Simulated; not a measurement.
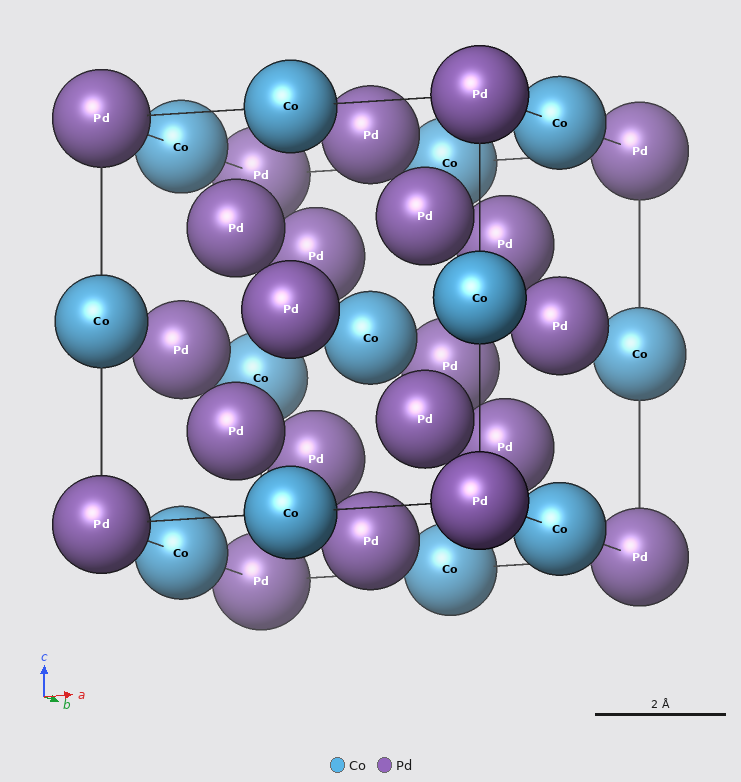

**Figure 1.** The starting structure (spheres-only view of the cell 4 times as large as that of the calculation, set on its symmetry axes, seen at an oblique angle). An atom can appear more than once, as a periodic image.

## CoPd₃: geometry relaxation (part 1 of 3)

- system: CoPd₃ (4 atoms in the cell)
- method: DFT PBE, scalar-relativistic, plane waves, PAW, spin-polarised

The structure was made by a generator, so it may or may not be a known phase. Figures and captions count atoms from 1; the log counts them from 0 in places.

## The program's output
```
Engine: dft, aarch64-unknown-linux-gnu
Pseudopotentials: kind: paw
Pseudopotential: Co, paw, valence charge 17, recommended cutoff 420 eV (normal), Co.paw
Pseudopotential: Pd, paw, valence charge 18, recommended cutoff 420 eV (normal), Pd.paw
Functional definition: PBE
  parameter kappa = 0.804
  parameter beta = 0.06672455060314922
  exchange = pbe_x(kappa = kappa, mu = beta*pi^2/3)
  correlation = pbe_c(beta = beta)
Crystal: 4 atoms, lattice volume = 64.110 Å³
Basis set: ecut = 420 eV, 1243 PW (Γ), exchange–correlation on 64×64×64 points (8 copies of the dense FFT grid, shifted against one another)
Bands: 45, of which v1, the nominal top of the filled ones, is band 36 counted from 1 (35 counted from 0)
Symmetry: 48 space group operations
Space group: Fm-3m (ITA 225), of the structure as read, at distance tolerance 4.0e-5 Å
Magnetic group: BNS 225.116 (UNI 1618), of the structure as read, at distance tolerance 4.0e-5 Å
k-points: 16 of 216
Non-local potential: Co, projectors of the file, l = 0: 3, l = 1: 2, l = 2: 3, l = 3: 1
Non-local potential: Pd, projectors of the file, l = 0: 2, l = 1: 2, l = 2: 2, l = 3: 1
PAW form: soft (Blöchl's): semilocal exchange-correlation on the pseudo side does not see the compensation charge
PAW one-centre angular grid: Co, 590 points (default); XC on 64 Gauss nodes
PAW one-centre angular grid: Pd, 590 points (default); XC on 64 Gauss nodes
Initial density: superposition of atomic densities (chi_scale 0.1, normalization cell)
Starting moments: Σ|m| = 3 μB on 1 of 4 sites
Initial wavefunctions: pseudopotential atomic-orbital guess
Functional: x = pbe(κ = 0.804, μ = 0.2195149727645171), c = pbe(β = 0.06672455060314922)
SCF iter   1: F=—  HF=-26055.979802 eV  |F-HF|=—  |Δ(HF+E_count)|=         —  Δρ=3.39e-1 (↑1.17e-1 ↓3.39e-1)  dr2=1.22e2  dr2_m=1.42e1  M=0.229 μB ∫|m|=0.322 μB  β_m=0.30  ethr=3.10e-3  ⟨swp⟩=6.0  Hψ=5328  notcnv=0  defer=8
preconditioner: auto → Kerker (q_TF=auto, 2.775 Å⁻¹)  [metal: Δε(μ)=0.007 eV  Ē_g=8.365 eV  σ=0.100 eV  W_gap=0.04  n_scr=14 (ndim 8)  ℏωp=29.0 eV  f_vac=0.000  D(μ)=10.90/eV (n_scr^D=168)]
spin=Collinear: Kerker preconditioning applied to the charge; magnetization (m = ρ↑ − ρ↓) channel mixes plain (no charge-response kernel on spin).
SCF iter   2: F=—  HF=-26049.643338 eV  |F-HF|=—  |Δ(HF+E_count)|=    6.34e0  Δρ=2.36e-1 (↑1.46e-1 ↓2.36e-1)  dr2=6.50e1  dr2_m=1.38e0  M=4.203 μB ∫|m|=4.266 μB  β_m=0.30  ethr=3.10e-3  ⟨swp⟩=3.2  Hψ=3347  notcnv=0  defer=93
SCF iter   3: F=—  HF=-26044.406991 eV  |F-HF|=—  |Δ(HF+E_count)|=    5.24e0  Δρ=9.89e-2 (↑5.38e-2 ↓9.89e-2)  dr2=6.95e0  dr2_m=2.75e0  M=2.296 μB ∫|m|=2.418 μB  β_m=0.30  ethr=3.10e-3  ⟨swp⟩=3.1  Hψ=3180  notcnv=0  defer=122
SCF iter   4: F=—  HF=-26044.059351 eV  |F-HF|=—  |Δ(HF+E_count)|=   3.48e-1  Δρ=5.12e-2 (↑5.12e-2 ↓4.99e-2)  dr2=5.36e0  dr2_m=3.26e-2  M=3.402 μB ∫|m|=3.572 μB  β_m=0.30  ethr=3.10e-3  ⟨swp⟩=2.3  Hψ=2271  notcnv=0  defer=115
SCF iter   5: F=—  HF=-26043.876812 eV  |F-HF|=—  |Δ(HF+E_count)|=   1.83e-1  Δρ=5.94e-2 (↑2.96e-2 ↓5.94e-2)  dr2=7.37e-1  dr2_m=1.12e0  M=2.831 μB ∫|m|=2.999 μB  β_m=0.30  ethr=3.10e-3  ⟨swp⟩=2.2  Hψ=1954  notcnv=0  defer=95
SCF iter   6: F=—  HF=-26043.921848 eV  |F-HF|=—  |Δ(HF+E_count)|=   4.50e-2  Δρ=3.68e-2 (↑1.78e-2 ↓3.68e-2)  dr2=2.54e-1  dr2_m=4.33e-1  M=2.923 μB ∫|m|=3.101 μB  β_m=0.30  ethr=1.04e-3  ⟨swp⟩=2.0  Hψ=1763  notcnv=0  defer=95
Mixer restart at iter 6: flushing history
spin-set hold released at iteration 6 (the charge has settled, or the pull on large starting moments outlasts its swing): the magnetisation degrees of freedom join the quasi-Newton model from the next iteration; the mixer history was flushed
SCF iter   7: F=—  HF=-26043.969333 eV  |F-HF|=—  |Δ(HF+E_count)|=   4.75e-2  Δρ=1.91e-2 (↑1.91e-2 ↓1.42e-2)  dr2=5.24e-1  dr2_m=2.35e-2  M=3.207 μB ∫|m|=3.380 μB  β_m=0.29  ethr=3.58e-4  ⟨swp⟩=2.0  Hψ=1837  notcnv=0  defer=95
SCF iter   8: F=—  HF=-26043.986904 eV  |F-HF|=—  |Δ(HF+E_count)|=   1.76e-2  Δρ=4.59e-2 (↑9.49e-3 ↓4.59e-2)  dr2=8.85e-1  dr2_m=4.38e-1  M=2.829 μB ∫|m|=3.025 μB  β_m=0.04  ethr=3.58e-4  ⟨swp⟩=2.0  Hψ=2127  notcnv=0  defer=95  recentre
SCF iter   9: F=—  HF=-26043.959909 eV  |F-HF|=—  |Δ(HF+E_count)|=   2.70e-2  Δρ=1.40e-2 (↑1.40e-2 ↓8.89e-3)  dr2=3.61e-2  dr2_m=6.63e-2  M=3.090 μB ∫|m|=3.275 μB  β_m=0.16  ethr=3.58e-4  ⟨swp⟩=2.0  Hψ=1754  notcnv=0  defer=95
SCF iter  10: F=—  HF=-26044.003411 eV  |F-HF|=—  |Δ(HF+E_count)|=   4.35e-2  Δρ=2.16e-2 (↑5.03e-3 ↓2.16e-2)  dr2=1.81e-1  dr2_m=1.00e-1  M=2.970 μB ∫|m|=3.179 μB  β_m=0.10  ethr=5.09e-5  ⟨swp⟩=2.0  Hψ=2225  notcnv=0  defer=95  recentre
SCF iter  11: F=—  HF=-26043.998341 eV  |F-HF|=—  |Δ(HF+E_count)|=   5.07e-3  Δρ=1.08e-2 (↑7.71e-3 ↓1.08e-2)  dr2=6.46e-3  dr2_m=4.76e-2  M=3.065 μB ∫|m|=3.264 μB  β_m=0.25  ethr=5.09e-5  ⟨swp⟩=1.0  Hψ=1447  notcnv=0  defer=95
SCF iter  12: F=—  HF=-26044.022624 eV  |F-HF|=—  |Δ(HF+E_count)|=   2.43e-2  Δρ=4.42e-3 (↑2.22e-3 ↓4.42e-3)  dr2=8.57e-3  dr2_m=3.41e-3  M=3.115 μB ∫|m|=3.330 μB  β_m=0.29  ethr=9.10e-6  ⟨swp⟩=2.0  Hψ=2719  notcnv=0  defer=95
SCF iter  13: F=—  HF=-26044.027977 eV  |F-HF|=—  |Δ(HF+E_count)|=   5.35e-3  Δρ=3.03e-3 (↑3.64e-4 ↓3.03e-3)  dr2=6.32e-3  dr2_m=1.18e-3  M=3.100 μB ∫|m|=3.314 μB  β_m=0.41  ethr=9.10e-6  ⟨swp⟩=2.0  Hψ=2735  notcnv=0  defer=97
SCF iter  14: F=—  HF=-26044.028319 eV  |F-HF|=—  |Δ(HF+E_count)|=   3.41e-4  Δρ=1.72e-3 (↑2.18e-4 ↓1.72e-3)  dr2=1.29e-3  dr2_m=4.31e-4  M=3.090 μB ∫|m|=3.305 μB  β_m=0.49  ethr=8.90e-6  ⟨swp⟩=1.0  Hψ=1441  notcnv=0  defer=97
SCF iter  15: F=—  HF=-26044.029191 eV  |F-HF|=—  |Δ(HF+E_count)|=   8.73e-4  Δρ=6.83e-4 (↑1.95e-4 ↓6.83e-4)  dr2=2.57e-4  dr2_m=4.94e-5  M=3.082 μB ∫|m|=3.296 μB  β_m=0.74  ethr=1.82e-6  ⟨swp⟩=2.0  Hψ=1944  notcnv=0  defer=97
SCF iter  16: F=—  HF=-26044.029192 eV  |F-HF|=—  |Δ(HF+E_count)|=   7.30e-7  Δρ=6.05e-4 (↑1.14e-4 ↓6.05e-4)  dr2=2.16e-4  dr2_m=4.73e-5  M=3.081 μB ∫|m|=3.294 μB  β_m=0.87  ethr=3.63e-7  ⟨swp⟩=1.0  Hψ=1346  notcnv=0  defer=97
SCF iter  17: F=—  HF=-26044.029199 eV  |F-HF|=—  |Δ(HF+E_count)|=   6.98e-6  Δρ=9.35e-5 (↑4.31e-5 ↓9.35e-5)  dr2=5.21e-6  dr2_m=9.54e-7  M=3.083 μB ∫|m|=3.296 μB  β_m=0.93  ethr=3.05e-7  ⟨swp⟩=1.2  Hψ=1352  notcnv=0  defer=97
SCF iter  18: F=—  HF=-26044.029168 eV  |F-HF|=—  |Δ(HF+E_count)|=   3.14e-5  Δρ=4.07e-5 (↑1.92e-5 ↓4.07e-5)  dr2=2.78e-6  dr2_m=1.21e-7  M=3.083 μB ∫|m|=3.296 μB  β_m=0.75  ethr=7.34e-9  ⟨swp⟩=2.1  Hψ=1924  notcnv=0  defer=97
SCF iter  19: F=—  HF=-26044.029168 eV  |F-HF|=—  |Δ(HF+E_count)|=   7.91e-8  Δρ=3.95e-5 (↑1.03e-5 ↓3.95e-5)  dr2=1.36e-6  dr2_m=1.64e-7  M=3.082 μB ∫|m|=3.296 μB  β_m=0.62  ethr=3.92e-9  ⟨swp⟩=2.2  Hψ=1621  notcnv=0  defer=97
SCF iter  20: F=-26044.029168 eV  HF=-26044.029168 eV  |F-HF|=3.76e-8  |Δ(HF+E_count)|=   6.09e-8  Δρ=6.94e-6 (↑2.60e-6 ↓6.94e-6)  dr2=4.67e-8  dr2_m=5.63e-9  M=3.083 μB ∫|m|=3.296 μB  ethr=1.41e-10  ⟨swp⟩=8.3  Hψ=5930  notcnv=0
SCF 1 converged in 20 iterations: F = -26044.029168 eV  dr2 = 4.67e-8
  greatest PAW one-centre occupation: 1.002 electrons in one spin orbital (limit 2), on the Co atom at site 0 (counted from 0), in its partial waves of l = 1
relax step   1: F+E_penalty+E_count = -26044.02916752 eV  Δ(F+E_penalty+E_count) = +0.000e0 eV  max|allowed force component| = 1.041e-17 eV/Å  Δτ_max = 0.0000 Å  P = -11.081 GPa  Ω = 64.110 Å³  (20 SCF iters, dr2 threshold 1.00e-7 eV, accepted)
Crystal: 4 atoms, lattice volume = 55.183 Å³
Basis set: ecut = 420 eV, 1067 PW (Γ), exchange–correlation on 64×64×64 points (8 copies of the dense FFT grid, shifted against one another)
Initial density: handed on by an earlier stage of this run
Starting moments: Σ|m| = 3 μB on 1 of 4 sites; this step starts from the density that it was given
Initial wavefunctions: those handed on with the density
SCF iter   1: F=—  HF=-26044.440289 eV  |F-HF|=—  |Δ(HF+E_count)|=         —  Δρ=1.05e-1 (↑2.26e-2 ↓1.05e-1)  dr2=7.77e0  dr2_m=1.37e0  M=2.281 μB ∫|m|=2.450 μB  β_m=0.30  ethr=3.10e-3  ⟨swp⟩=5.6  Hψ=4855  notcnv=0  defer=10
preconditioner: auto → Kerker (q_TF=auto, 2.845 Å⁻¹)  [metal: Δε(μ)=0.005 eV  Ē_g=9.463 eV  σ=0.100 eV  W_gap=0.03  n_scr=14 (ndim 8)  ℏωp=31.2 eV  f_vac=0.000  D(μ)=7.26/eV (n_scr^D=112)]
spin=Collinear: Kerker preconditioning applied to the charge; magnetization (m = ρ↑ − ρ↓) channel mixes plain (no charge-response kernel on spin).
SCF iter   2: F=—  HF=-26044.642784 eV  |F-HF|=—  |Δ(HF+E_count)|=   2.02e-1  Δρ=1.05e-1 (↑3.45e-2 ↓1.05e-1)  dr2=7.67e0  dr2_m=6.65e-1  M=3.262 μB ∫|m|=3.439 μB  β_m=0.22  ethr=3.10e-3  ⟨swp⟩=2.4  Hψ=2171  notcnv=0  defer=89
SCF iter   3: F=—  HF=-26044.132223 eV  |F-HF|=—  |Δ(HF+E_count)|=   5.11e-1  Δρ=9.89e-3 (↑9.55e-3 ↓9.89e-3)  dr2=1.16e-1  dr2_m=2.69e-3  M=2.898 μB ∫|m|=3.065 μB  β_m=0.35  ethr=3.10e-3  ⟨swp⟩=2.0  Hψ=2031  notcnv=0  defer=95
SCF iter   4: F=—  HF=-26044.113179 eV  |F-HF|=—  |Δ(HF+E_count)|=   1.90e-2  Δρ=1.29e-2 (↑3.99e-3 ↓1.29e-2)  dr2=1.81e-1  dr2_m=1.94e-2  M=2.795 μB ∫|m|=2.978 μB  β_m=0.35  ethr=1.64e-4  ⟨swp⟩=2.0  Hψ=2841  notcnv=0  defer=95
SCF iter   5: F=—  HF=-26044.103581 eV  |F-HF|=—  |Δ(HF+E_count)|=   9.60e-3  Δρ=9.27e-3 (↑2.36e-3 ↓9.27e-3)  dr2=3.78e-2  dr2_m=9.82e-3  M=2.937 μB ∫|m|=3.118 μB  β_m=0.61  ethr=1.64e-4  ⟨swp⟩=1.0  Hψ=1345  notcnv=0  defer=95
SCF iter   6: F=—  HF=-26044.105198 eV  |F-HF|=—  |Δ(HF+E_count)|=   1.62e-3  Δρ=1.07e-2 (↑1.83e-3 ↓1.07e-2)  dr2=6.32e-2  dr2_m=1.25e-2  M=2.962 μB ∫|m|=3.145 μB  β_m=0.65  ethr=5.32e-5  ⟨swp⟩=1.0  Hψ=1390  notcnv=0  defer=95
SCF iter   7: F=—  HF=-26044.102285 eV  |F-HF|=—  |Δ(HF+E_count)|=   2.91e-3  Δρ=7.72e-4 (↑4.35e-4 ↓7.72e-4)  dr2=3.58e-4  dr2_m=1.16e-4  M=2.914 μB ∫|m|=3.102 μB  β_m=0.62  ethr=5.32e-5  ⟨swp⟩=1.7  Hψ=1447  notcnv=0  defer=94
SCF iter   8: F=—  HF=-26044.102284 eV  |F-HF|=—  |Δ(HF+E_count)|=   5.40e-7  Δρ=3.30e-4 (↑3.03e-4 ↓3.30e-4)  dr2=1.05e-4  dr2_m=1.12e-5  M=2.906 μB ∫|m|=3.096 μB  β_m=0.81  ethr=5.04e-7  ⟨swp⟩=2.2  Hψ=2118  notcnv=0  defer=91
SCF iter   9: F=—  HF=-26044.102334 eV  |F-HF|=—  |Δ(HF+E_count)|=   5.01e-5  Δρ=1.15e-3 (↑2.33e-4 ↓1.15e-3)  dr2=6.86e-4  dr2_m=1.77e-4  M=2.912 μB ∫|m|=3.102 μB  β_m=0.91  ethr=1.48e-7  ⟨swp⟩=2.0  Hψ=2434  notcnv=0  defer=91  recentre
SCF iter  10: F=—  HF=-26044.102317 eV  |F-HF|=—  |Δ(HF+E_count)|=   1.69e-5  Δρ=5.59e-4 (↑1.04e-4 ↓5.59e-4)  dr2=1.57e-4  dr2_m=4.27e-5  M=2.910 μB ∫|m|=3.100 μB  β_m=0.95  ethr=1.48e-7  ⟨swp⟩=1.1  Hψ=1351  notcnv=0  defer=91
SCF iter  11: F=—  HF=-26044.102317 eV  |F-HF|=—  |Δ(HF+E_count)|=   4.17e-8  Δρ=2.52e-4 (↑5.05e-5 ↓2.52e-4)  dr2=3.09e-5  dr2_m=8.36e-6  M=2.909 μB ∫|m|=3.099 μB  β_m=0.71  ethr=1.48e-7  ⟨swp⟩=1.0  Hψ=1348  notcnv=0  defer=91
iter 12 did not close the SCF: its close was put off for a magnetic moment that had not settled (scf_convergence_deferred on its scf_iter line)
SCF iter  12: F=-26044.102318 eV  HF=-26044.102318 eV  |F-HF|=8.00e-11  |Δ(HF+E_count)|=   4.10e-7  Δρ=3.37e-5 (↑1.70e-5 ↓3.37e-5)  dr2=1.90e-7  dr2_m=2.69e-7  M=2.908 μB ∫|m|=3.099 μB  β_m=0.70  ethr=5.63e-10  ⟨swp⟩=8.0  Hψ=6383  notcnv=0
SCF iter  13: F=-26044.102318 eV  HF=-26044.102318 eV  |F-HF|=3.73e-9  |Δ(HF+E_count)|=   1.96e-7  Δρ=1.02e-5 (↑2.55e-6 ↓1.02e-5)  dr2=2.20e-8  dr2_m=1.72e-8  M=2.908 μB ∫|m|=3.099 μB  ethr=2.67e-10  ⟨swp⟩=2.0  Hψ=4721  notcnv=0
SCF 2 converged in 13 iterations: F = -26044.102318 eV  dr2 = 2.20e-8
relax step   2: F+E_penalty+E_count = -26044.10231806 eV  Δ(F+E_penalty+E_count) = -7.315e-2 eV  max|allowed force component| = 1.029e-16 eV/Å  Δτ_max = 0.0000 Å  P = +12.208 GPa  Ω = 55.183 Å³  energy of the carried Pulay correction = +4.573e-3 eV  (13 SCF iters, dr2 threshold 4.00e-7 eV, accepted)
Crystal: 4 atoms, lattice volume = 59.528 Å³
Basis set: ecut = 420 eV, 1211 PW (Γ), exchange–correlation on 64×64×64 points (8 copies of the dense FFT grid, shifted against one another)
iter 1 solved again at ethr=2.48e-3 eV; its pass at ethr=3.10e-3 eV (dr2=1.76e0 eV) is discarded
SCF iter   1: F=—  HF=-26044.326315 eV  |F-HF|=—  |Δ(HF+E_count)|=         —  Δρ=4.70e-2 (↑8.73e-3 ↓4.70e-2)  dr2=1.76e0  dr2_m=2.93e-1  M=3.224 μB ∫|m|=3.429 μB  β_m=0.30  ethr=2.48e-3  ⟨swp⟩=1.1  Hψ=6084  notcnv=0
preconditioner: auto → Kerker (q_TF=auto, 2.810 Å⁻¹)  [metal: Δε(μ)=0.071 eV  Ē_g=8.932 eV  σ=0.100 eV  W_gap=0.39  n_scr=14 (ndim 8)  ℏωp=30.1 eV  f_vac=0.000  D(μ)=3.77/eV (n_scr^D=50)]
spin=Collinear: Kerker preconditioning applied to the charge; magnetization (m = ρ↑ − ρ↓) channel mixes plain (no charge-response kernel on spin).
SCF iter   2: F=—  HF=-26044.343313 eV  |F-HF|=—  |Δ(HF+E_count)|=   1.70e-2  Δρ=5.71e-2 (↑1.48e-2 ↓5.71e-2)  dr2=2.26e0  dr2_m=2.63e-1  M=2.721 μB ∫|m|=2.937 μB  β_m=0.18  ethr=2.48e-3  ⟨swp⟩=2.0  Hψ=1883  notcnv=0
SCF iter   3: F=—  HF=-26044.237538 eV  |F-HF|=—  |Δ(HF+E_count)|=   1.06e-1  Δρ=6.35e-3 (↑6.35e-3 ↓4.60e-3)  dr2=4.04e-2  dr2_m=3.13e-3  M=3.014 μB ∫|m|=3.226 μB  β_m=0.33  ethr=2.48e-3  ⟨swp⟩=2.0  Hψ=1866  notcnv=0  defer=70
SCF iter   4: F=—  HF=-26044.232519 eV  |F-HF|=—  |Δ(HF+E_count)|=   5.02e-3  Δρ=1.59e-2 (↑3.18e-3 ↓1.59e-2)  dr2=1.51e-1  dr2_m=2.95e-2  M=2.951 μB ∫|m|=3.164 μB  β_m=0.38  ethr=5.69e-5  ⟨swp⟩=2.1  Hψ=2315  notcnv=0  defer=81
SCF iter   5: F=—  HF=-26044.226886 eV  |F-HF|=—  |Δ(HF+E_count)|=   5.63e-3  Δρ=2.94e-3 (↑8.94e-4 ↓2.94e-3)  dr2=3.61e-3  dr2_m=1.06e-3  M=3.024 μB ∫|m|=3.230 μB  β_m=0.63  ethr=5.69e-5  ⟨swp⟩=1.7  Hψ=1408  notcnv=0  defer=81
SCF iter   6: F=—  HF=-26044.226888 eV  |F-HF|=—  |Δ(HF+E_count)|=   2.48e-6  Δρ=2.00e-3 (↑6.66e-4 ↓2.00e-3)  dr2=2.88e-3  dr2_m=5.37e-4  M=3.018 μB ∫|m|=3.222 μB  β_m=0.62  ethr=5.08e-6  ⟨swp⟩=2.4  Hψ=2267  notcnv=0  defer=81
SCF iter   7: F=—  HF=-26044.226671 eV  |F-HF|=—  |Δ(HF+E_count)|=   2.17e-4  Δρ=9.01e-4 (↑2.52e-4 ↓9.01e-4)  dr2=4.51e-4  dr2_m=1.54e-4  M=3.025 μB ∫|m|=3.227 μB  β_m=0.67  ethr=4.05e-6  ⟨swp⟩=1.0  Hψ=1353  notcnv=0  defer=81
SCF iter   8: F=—  HF=-26044.226672 eV  |F-HF|=—  |Δ(HF+E_count)|=   1.35e-6  Δρ=5.38e-4 (↑1.59e-4 ↓5.38e-4)  dr2=2.48e-4  dr2_m=2.10e-5  M=3.032 μB ∫|m|=3.234 μB  β_m=0.84  ethr=6.36e-7  ⟨swp⟩=1.1  Hψ=1357  notcnv=0  defer=81
SCF iter   9: F=—  HF=-26044.226652 eV  |F-HF|=—  |Δ(HF+E_count)|=   1.99e-5  Δρ=1.98e-4 (↑7.81e-5 ↓1.98e-4)  dr2=4.04e-5  dr2_m=2.15e-6  M=3.031 μB ∫|m|=3.233 μB  β_m=0.70  ethr=3.50e-7  ⟨swp⟩=1.0  Hψ=1368  notcnv=0  defer=81
SCF iter  10: F=—  HF=-26044.226650 eV  |F-HF|=—  |Δ(HF+E_count)|=   1.85e-6  Δρ=2.29e-5 (↑1.58e-5 ↓2.29e-5)  dr2=7.29e-8  dr2_m=1.82e-7  M=3.029 μB ∫|m|=3.231 μB  β_m=0.85  ethr=5.68e-8  ⟨swp⟩=1.0  Hψ=1352  notcnv=0  defer=81
iter 11 did not close the SCF: its close was put off until two iterations running show no level that it waits for move by more than its bar (scf_convergence_deferred on its scf_iter line)
SCF iter  11: F=-26044.226650 eV  HF=-26044.226650 eV  |F-HF|=1.20e-8  |Δ(HF+E_count)|=   6.84e-8  Δρ=8.90e-6 (↑3.10e-6 ↓8.90e-6)  dr2=2.64e-8  dr2_m=1.34e-8  M=3.029 μB ∫|m|=3.231 μB  β_m=0.90  ethr=1.03e-10  ⟨swp⟩=5.8  Hψ=5218  notcnv=0
iter 12 did not close the SCF: its close was put off until two iterations running show no level that it waits for move by more than its bar (scf_convergence_deferred on its scf_iter line)
SCF iter  12: F=-26044.226650 eV  HF=-26044.226650 eV  |F-HF|=2.21e-8  |Δ(HF+E_count)|=   6.64e-9  Δρ=4.62e-6 (↑2.27e-6 ↓4.62e-6)  dr2=1.95e-8  dr2_m=1.19e-9  M=3.029 μB ∫|m|=3.231 μB  β_m=0.72  ethr=3.71e-11  ⟨swp⟩=1.3  Hψ=3956  notcnv=0
SCF iter  13: F=-26044.226650 eV  HF=-26044.226650 eV  |F-HF|=2.49e-9  |Δ(HF+E_count)|=   1.59e-9  Δρ=1.74e-6 (↑6.79e-7 ↓1.74e-6)  dr2=2.53e-9  dr2_m=2.19e-10  M=3.029 μB ∫|m|=3.231 μB  ethr=2.75e-11  ⟨swp⟩=1.1  Hψ=2931  notcnv=0
SCF 3 converged in 13 iterations: F = -26044.226650 eV  dr2 = 2.53e-9
relax step   3: F+E_penalty+E_count = -26044.22665042 eV  Δ(F+E_penalty+E_count) = -1.243e-1 eV  max|allowed force component| = 9.483e-17 eV/Å  Δτ_max = 0.0000 Å  P = -1.818 GPa  Ω = 59.528 Å³  energy of the carried Pulay correction = +2.264e-3 eV  (13 SCF iters, dr2 threshold 4.00e-7 eV, accepted)
Crystal: 4 atoms, lattice volume = 58.853 Å³
Basis set: ecut = 420 eV, 1139 PW (Γ), exchange–correlation on 64×64×64 points (8 copies of the dense FFT grid, shifted against one another)
iter 1 solved again at ethr=5.98e-5 eV; its pass at ethr=3.10e-3 eV (dr2=4.25e-2 eV) is discarded
```

Run time: the PBE cell relaxation behind this (4 atoms in its input) took 62 s of wall time on one thread of Arm Neoverse N1, with a peak memory of 0.38 GiB. Command: `dft run input.yaml --threads 1 --pin off --max-ram 2560MiB --backend cpu --events-out ev --progress --plain --runs-dir out`. The host was shared with other jobs. The program was a development build.
